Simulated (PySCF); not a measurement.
## Electronic structure of F₂H₂P₂ (SMILES FP(F)P) in real space

Input

```
{"job": {"kind": "nmr", "xc": "PBE0", "basis": "pcSseg-1"}, "charge": 0, "multiplicity": 1}
F     -1.520990    -0.990049    -0.864247
P     -0.812564     0.414748    -0.471970
F     -1.695053     0.623946     0.871927
P      0.975378    -0.422399     0.486703
H      1.452045     0.871022     0.715132
H      1.604307    -0.495278    -0.759120
```

Command:

```sh
OMP_NUM_THREADS=1 python probes_run.py task.json out
```

Geometry: GFN2-xTB.

These are results of PBE0/pcSseg-1, SCF density, gas phase, non-relativistic in PySCF, not measurements.

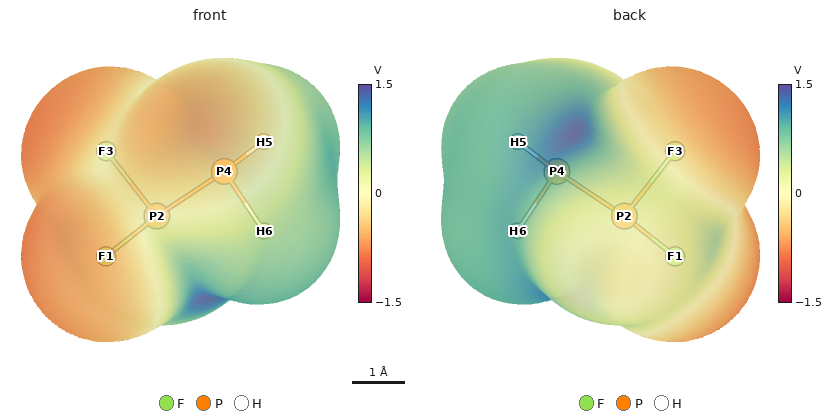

Figure 1. The molecular electrostatic potential painted on the density surface at 0.001 e/bohr³, seen from the front and from behind; the colour scale runs from red (negative) to blue (positive).

Q: Which sites attract a positive test charge, and which a negative one?

A: A positive charge is drawn to the negative regions and a negative charge to the positive ones. The most negative region (about −0.8 V) lies over F1 and F3, the most positive (about +1.4 V) over P2.

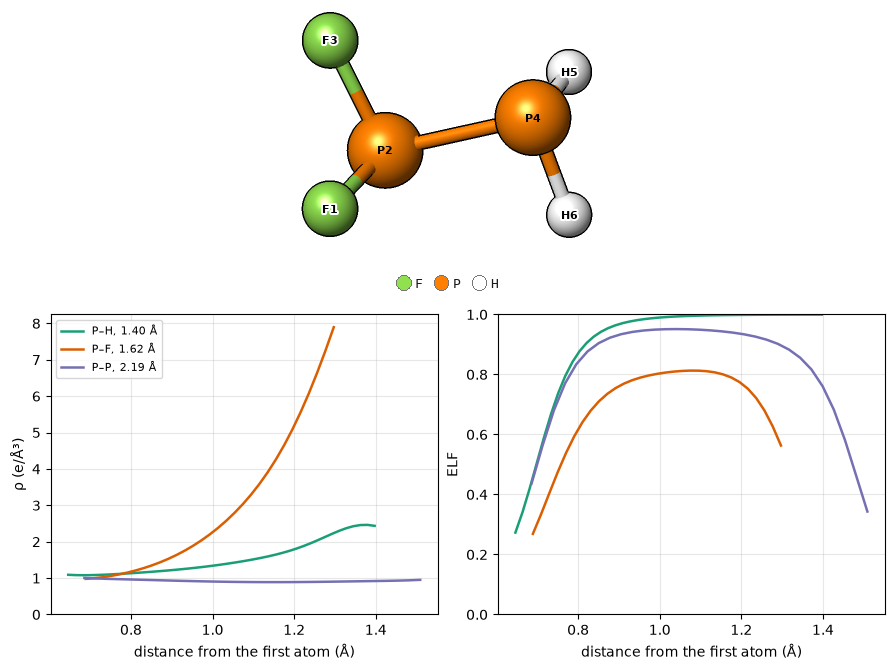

Figure 2. Electron density and ELF along straight lines between neighbouring atoms. The curves leave out the atomic cores. The structure is drawn too.

Q: What can be read from the curves?

A: P–H (1.40 Å): ρ at the midpoint is about 1.1 e/Å³; the ELF climbs to about 1 towards the hydrogen, as it does in any bond to H.
P–F (1.62 Å): ρ is about 1.2 e/Å³ halfway; the ELF peaks at about 0.80 in the valence shell of F, 0.5 Å from its nucleus, and is about 0.65 at the midpoint.
P–P (2.19 Å): ρ is about 0.89 e/Å³ halfway; the ELF peaks at about 0.95 between the atoms (a covalent bond).

Timing: the PBE0/pcSseg-1 NMR shielding run behind this (6 atoms in its input) took 16 s (wall time) on one thread of AMD EPYC, with a peak memory of 0.39 GiB. The host was shared with other jobs, which can slow a run.
